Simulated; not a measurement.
# Atomic motion in the optical modes of TlCl

TlCl, hexagonal, space group P6₃/mmc (No. 194), a = 4.348 Å and c = 7.724 Å. Drawn are three of the zone-centre modes. The arrows give direction and relative size of each atom's displacement. Modes computed with PBEsol by linear response, at the computed lattice constants.

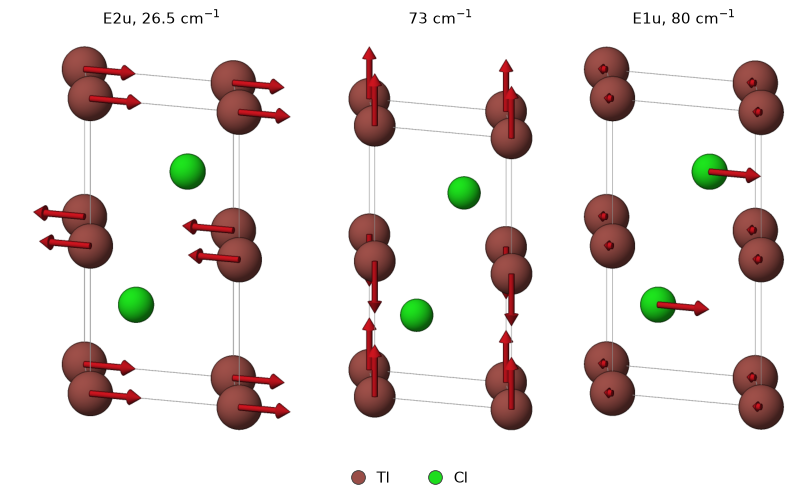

- The E2u mode at 26.5 cm⁻¹ is twofold, so the motion can also point elsewhere; in it the Cl atoms stay at rest and the Tl atoms move.
- The mode at 73 cm⁻¹: the Cl atoms stay at rest and the Tl atoms move.
- The E1u mode at 80 cm⁻¹ is twofold, so the motion can also point elsewhere; in it Cl has 85 % of the kinetic energy.
- For polar vibrations these are the transverse frequencies; the longitudinal partner, which the crystal's own electric field lifts, lies higher.

Away from the zone centre this structure has imaginary frequencies with PBEsol, so it isn't stable at this level.

This is a hypothetical crystal: its structure was drawn up for calculations, not measured.

The run (DFPT phonons and Raman tensors, PBEsol, TlCl, 4 atoms, k-mesh 6×6×4, cutoff 420 eV) took 3.3 min on 4 threads of Intel Xeon Platinum 8488C (Sapphire Rapids), shared host.
